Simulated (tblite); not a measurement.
**Geometry relaxation, with input and output: C5H7NOSi (part 1 of 2)**

The run: geometry relaxation of C5H7NOSi. Method and program: GFN2-xTB geometry optimisation, gas phase (tblite 0.8.0).

It belongs to a series of runs on one base structure; here: H on Si replaced by 2-pyridyl.

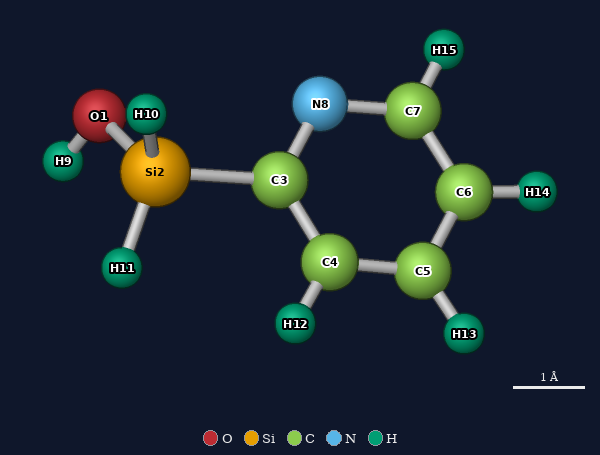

*The input geometry (ball-and-stick view, seen at a tilt; atoms are numbered from 1 in the order of the input).*

Bond lengths as drawn: C–C 1.38 to 1.39 Å, C–H 1.08 to 1.10 Å, C–N 1.36 to 1.37 Å, C–Si 1.84 Å, H–O 0.99 Å, H–Si 1.45 to 1.46 Å and O–Si 1.72 Å.

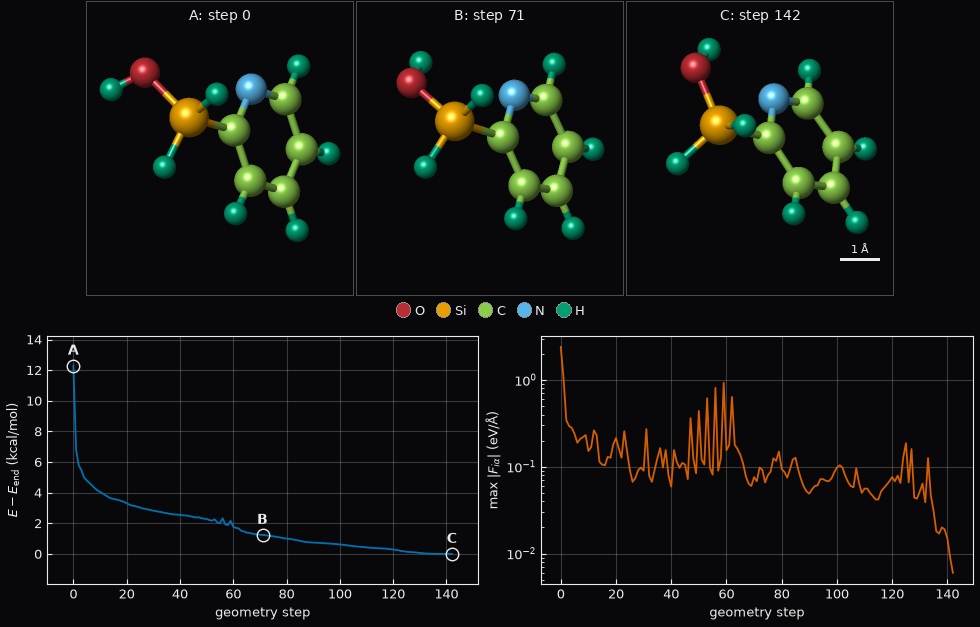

*Frames of the relaxation (ball-and-stick view, seen at a tilt) above the curves, on which the letters mark them (steps are counted from 0).*

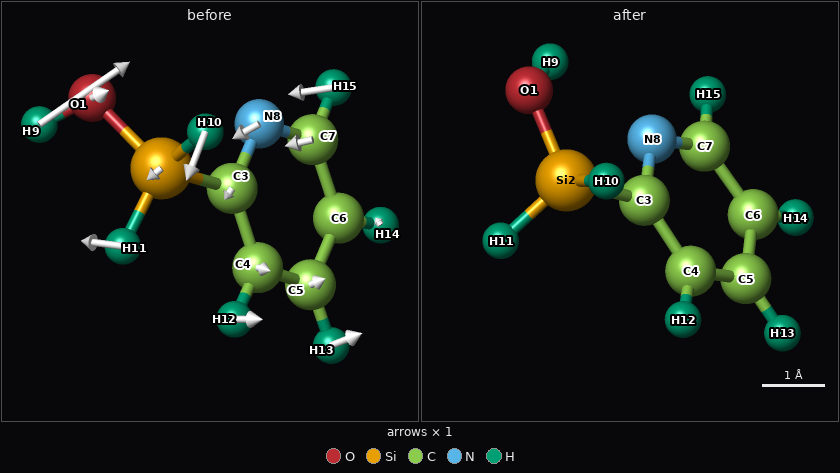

*Before (left) and after (right) the relaxation, at one scale (ball-and-stick view, seen at a tilt). The white arrows give the displacements, at true length.*

After 142 geometry steps the energy has fallen by 12.3 kcal/mol. Largest force component: 2.4 eV/Å at the start, 0.006 eV/Å at the end. H9 moves most after the best rigid fit: 1.83 Å. Largest moves by element: H 1.83 Å, N 0.53 Å, C 0.49 Å, O 0.41 Å, Si 0.32 Å. Among the contacts that change: O1–Si2 1.722 → 1.620 Å, Si2–C3 1.841 → 1.895 Å, C7–N8 1.370 → 1.320 Å, O1–H9 0.990 → 0.958 Å. Among the angles that change: Si2–O1–H9 110.7° → 116.6°, Si2–C3–C4 120.3° → 124.8°, Si2–C3–N8 118.1° → 113.9°. (Atoms are counted from 1 in the order of the input.)

These pictures come from the run below.

Input
```
{"job": {"kind": "relax", "xc": "GFN2-xTB", "basis": "xTB"}, "charge": 0, "multiplicity": 1}
O      2.886100     1.034600     0.806300
Si     2.210900    -0.114300    -0.284800
C      0.385400     0.042500    -0.108900
C     -0.414900    -1.093600    -0.071800
C     -1.786600    -1.010500     0.065000
C     -2.324700     0.270200     0.123400
C     -1.506000     1.386600     0.070800
N     -0.143900     1.288000    -0.040900
H      3.237700     0.583800     1.614700
H      2.613000     0.245400    -1.635500
H      2.553000    -1.488500     0.077000
H      0.035400    -2.096600    -0.118100
H     -2.444100    -1.868500     0.109600
H     -3.391500     0.442100     0.219900
H     -1.914200     2.387000     0.128800
```

The first line tells a small driver script what to run in tblite; the rest is the geometry in Å.

Launched with:
```bash
OMP_NUM_THREADS=1 python <driver script> task.json out
```

What the program printed
```
step      E/eV     max force
  0    -625.87972    2.472
  1    -626.11853    1.224
  2    -626.16133    0.418
  3    -626.17546    0.477
  4    -626.19613    0.288
  5    -626.20452    0.245
  6    -626.21131    0.209
  7    -626.21847    0.276
  8    -626.22629    0.257
  9    -626.23244    0.233
 10    -626.23719    0.176
 11    -626.24149    0.186
 12    -626.24639    0.279
 13    -626.25105    0.235
 14    -626.25474    0.135
 15    -626.25693    0.151
 16    -626.25852    0.138
 17    -626.26001    0.134
 18    -626.26255    0.131
 19    -626.26533    0.185
 20    -626.26933    0.219
 21    -626.27302    0.170
 22    -626.27557    0.147
 23    -626.27696    0.258
 24    -626.27895    0.155
 25    -626.28111    0.102
 26    -626.28410    0.083
 27    -626.28475    0.085
 28    -626.28652    0.096
 29    -626.28815    0.101
 30    -626.29016    0.122
 31    -626.29122    0.281
 32    -626.29309    0.085
 33    -626.29406    0.073
 34    -626.29592    0.104
 35    -626.29716    0.135
 36    -626.29889    0.165
 37    -626.30002    0.099
 38    -626.30079    0.157
 39    -626.30134    0.094
 40    -626.30200    0.062
 41    -626.30301    0.160
 42    -626.30360    0.126
 43    -626.30463    0.114
 44    -626.30616    0.137
 45    -626.30791    0.139
 46    -626.30935    0.084
 47    -626.30854    0.472
 48    -626.31147    0.162
 49    -626.31279    0.085
 50    -626.31358    0.598
 51    -626.31651    0.128
 52    -626.31819    0.109
 53    -626.31452    0.999
 54    -626.32350    0.127
 55    -626.32564    0.097
 56    -626.31163    1.296
 57    -626.32882    0.113
 58    -626.33072    0.133
 59    -626.31875    1.364
 60    -626.33589    0.158
 61    -626.33869    0.197
 62    -626.34027    0.929
 63    -626.34696    0.240
 64    -626.34906    0.208
 65    -626.35207    0.179
 66    -626.35282    0.123
 67    -626.35490    0.083
 68    -626.35649    0.069
 69    -626.35750    0.068
 70    -626.35812    0.087
 71    -626.35883    0.077
 72    -626.35958    0.123
 73    -626.36071    0.107
 74    -626.36186    0.067
 75    -626.36274    0.081
 76    -626.36374    0.089
 77    -626.36501    0.134
 78    -626.36656    0.132
 79    -626.36809    0.171
 80    -626.36919    0.114
 81    -626.37014    0.104
 82    -626.37092    0.076
 83    -626.37254    0.095
 84    -626.37380    0.123
 85    -626.37557    0.130
 86    -626.37702    0.094
 87    -626.37841    0.074
 88    -626.37936    0.062
 89    -626.37996    0.058
 90    -626.38034    0.052
 91    -626.38068    0.057
 92    -626.38104    0.064
 93    -626.38152    0.063
 94    -626.38221    0.079
 95    -626.38267    0.074
 96    -626.38309    0.069
 97    -626.38360    0.070
 98    -626.38425    0.080
 99    -626.38498    0.088
100    -626.38572    0.101
101    -626.38650    0.110
102    -626.38737    0.108
103    -626.38833    0.097
104    -626.38935    0.085
105    -626.39033    0.092
106    -626.39122    0.085
107    -626.39194    0.114
108    -626.39265    0.081
109    -626.39334    0.068
110    -626.39433    0.069
111    -626.39477    0.063
112    -626.39536    0.058
113    -626.39573    0.056
114    -626.39615    0.056
115    -626.39654    0.059
116    -626.39701    0.060
117    -626.39755    0.070
118    -626.39821    0.087
119    -626.39912    0.084
120    -626.40006    0.095
121    -626.40104    0.078
122    -626.40228    0.083
123    -626.40408    0.081
124    -626.40525    0.144
125    -626.40624    0.209
126    -626.40711    0.087
127    -626.40730    0.168
128    -626.40809    0.053
129    -626.40872    0.047
130    -626.40979    0.069
131    -626.41072    0.065
132    -626.41123    0.045
133    -626.41145    0.147
134    -626.41203    0.067
135    -626.41224    0.031
136    -626.41237    0.021
137    -626.41247    0.021
138    -626.41255    0.022
139    -626.41259    0.022
140    -626.41261    0.019
141    -626.41262    0.011
142    -626.41264    0.007
```

Trajectory as extended XYZ (Å, eV, eV/Å), 15 of the 143 frames kept, from step=0 to step=142
```
15
Properties=species:S:1:pos:R:3:forces:R:3 step=0 energy=-625.87972
O     2.8861    1.0346    0.8063   -0.0050  -2.4060  -0.0920
Si    2.2109   -0.1143   -0.2848    1.5210   1.6380   1.0560
C     0.3854    0.0425   -0.1089   -1.6780   1.0920   0.0930
C    -0.4149   -1.0936   -0.0718   -0.1130  -1.0230   0.1220
C    -1.7866   -1.0105    0.0650   -0.0950   0.6910  -0.0940
C    -2.3247    0.2702    0.1234   -0.3680   0.3600   0.0700
C    -1.5060    1.3866    0.0708    2.1530  -0.5970  -0.1450
N    -0.1439    1.2880   -0.0409   -1.6730  -0.9890   0.0850
H     3.2377    0.5838    1.6147   -0.4550   0.9230  -1.0840
H     2.6130    0.2454   -1.6355    0.1560   0.0310   0.0110
H     2.5530   -1.4885    0.0770    0.1870  -0.0340   0.0520
H     0.0354   -2.0966   -0.1181   -0.0470   0.5960  -0.0270
H    -2.4441   -1.8685    0.1096    0.1920  -0.0310  -0.0060
H    -3.3915    0.4421    0.2199    0.0650  -0.1950  -0.0040
H    -1.9142    2.3870    0.1288    0.1600  -0.0580  -0.0360
15
Properties=species:S:1:pos:R:3:forces:R:3 step=10 energy=-626.23719
O     3.0019    0.9175    0.7456    0.1000   0.0280  -0.0700
Si    2.2330   -0.0883   -0.2695   -0.0090  -0.0380   0.0130
C     0.3404    0.0250   -0.1095    0.0310  -0.0580   0.0250
C    -0.4575   -1.1171   -0.0639   -0.0350   0.0020   0.0260
C    -1.8324   -0.9936    0.0632    0.0290   0.0800  -0.0440
C    -2.3780    0.2830    0.1309    0.0580   0.0050   0.0030
C    -1.5051    1.3653    0.0723    0.0350  -0.0380  -0.0150
N    -0.1959    1.2421   -0.0444    0.0120  -0.0900   0.0210
H     3.2369    0.6820    1.6389   -0.0950   0.0400  -0.0150
H     2.6799    0.2994   -1.6050   -0.0310   0.0340   0.1100
H     2.6091   -1.4727    0.0666   -0.0370   0.0260  -0.0560
H     0.0224   -2.0849   -0.1220   -0.1230   0.0140   0.0050
H    -2.4625   -1.8760    0.1039    0.0360   0.1280   0.0020
H    -3.4472    0.4324    0.2275    0.1520  -0.0060  -0.0060
H    -1.8495    2.3939    0.1208   -0.1220  -0.1270   0.0030
15
Properties=species:S:1:pos:R:3:forces:R:3 step=20 energy=-626.26933
O     3.1090    0.8688    0.6945    0.0490   0.0950   0.1800
Si    2.2425   -0.1023   -0.2664   -0.0350  -0.0910  -0.0280
C     0.3507   -0.0033   -0.0732   -0.1020  -0.0340  -0.0290
C    -0.4638   -1.1398   -0.0549    0.0110   0.0160   0.0280
C    -1.8380   -0.9936    0.0582    0.0510   0.0060  -0.0190
C    -2.3655    0.2875    0.1254    0.0210  -0.0650   0.0410
C    -1.4869    1.3591    0.0750    0.1320  -0.0990   0.0060
N    -0.1758    1.2216   -0.0147   -0.0060  -0.1250   0.0140
H     3.1380    0.7967    1.6467   -0.0890   0.0370  -0.1060
H     2.6750    0.3695   -1.5722   -0.0440  -0.0180  -0.0240
H     2.6005   -1.4970    0.0262   -0.0100  -0.0400  -0.0480
H    -0.0207   -2.1293   -0.1201   -0.0420   0.2140   0.0170
H    -2.4877   -1.8611    0.0914    0.0580   0.0740  -0.0070
H    -3.4264    0.4554    0.2279   -0.0290  -0.0250  -0.0360
H    -1.8552    2.3757    0.1117    0.0340   0.0550   0.0110
15
Properties=species:S:1:pos:R:3:forces:R:3 step=30 energy=-626.29016
O     3.1001    0.8403    0.7010    0.0140  -0.0500  -0.0460
Si    2.2516   -0.1381   -0.2740   -0.0470   0.0900   0.0220
C     0.3749   -0.0222   -0.0382   -0.0290  -0.0380  -0.0460
C    -0.4466   -1.1464   -0.0316   -0.0180  -0.0320   0.0160
C    -1.8174   -0.9895    0.0637   -0.0350  -0.0020  -0.0350
C    -2.3353    0.2937    0.1280    0.0020   0.0040  -0.0060
C    -1.4443    1.3559    0.1024    0.0340   0.0180  -0.0020
N    -0.1363    1.2058    0.0268    0.0610  -0.0340   0.0380
H     2.9281    0.9251    1.6337   -0.0440   0.0200   0.0390
H     2.5992    0.3658   -1.5890    0.0870   0.0000  -0.0860
H     2.5893   -1.5480   -0.0582    0.0840  -0.0300   0.0290
H    -0.0081   -2.1313   -0.1052   -0.0010   0.0310   0.0220
H    -2.4743   -1.8482    0.0724   -0.0060  -0.0130   0.0110
H    -3.3983    0.4624    0.1878   -0.0480   0.0280   0.0160
H    -1.7872    2.3824    0.1358   -0.0530   0.0090   0.0270
15
Properties=species:S:1:pos:R:3:forces:R:3 step=41 energy=-626.30301
O     3.0749    0.8044    0.7257   -0.0430   0.0420   0.1370
Si    2.2646   -0.1535   -0.3012    0.0190  -0.0140  -0.0080
C     0.3875   -0.0457   -0.0419   -0.0180  -0.0260  -0.0220
C    -0.4490   -1.1581   -0.0268   -0.0350  -0.0280   0.0210
C    -1.8201   -0.9863    0.0584   -0.0260   0.0180  -0.0080
C    -2.3231    0.3028    0.1232    0.0120   0.0410   0.0170
C    -1.4148    1.3507    0.1371    0.0270   0.0330  -0.0170
N    -0.1081    1.1870    0.0581    0.0140  -0.0100  -0.0120
H     2.7314    1.0303    1.5894    0.0360  -0.0060  -0.1560
H     2.6288    0.3338   -1.6261   -0.0010   0.0140   0.0280
H     2.6690   -1.5513   -0.1035   -0.0260   0.0050   0.0310
H    -0.0195   -2.1466   -0.0749    0.0100  -0.0300  -0.0420
H    -2.4895   -1.8353    0.0669    0.0180  -0.0270  -0.0060
H    -3.3842    0.4984    0.1655    0.0130  -0.0400   0.0210
H    -1.7524    2.3773    0.2054   -0.0020   0.0300   0.0150
```

Time and hardware: the GFN2-xTB geometry optimisation behind this (15 atoms in its input) took 1.6 s (wall time) on one thread of Arm Neoverse N1, with a peak memory of 0.18 GiB. The host was shared with other jobs.
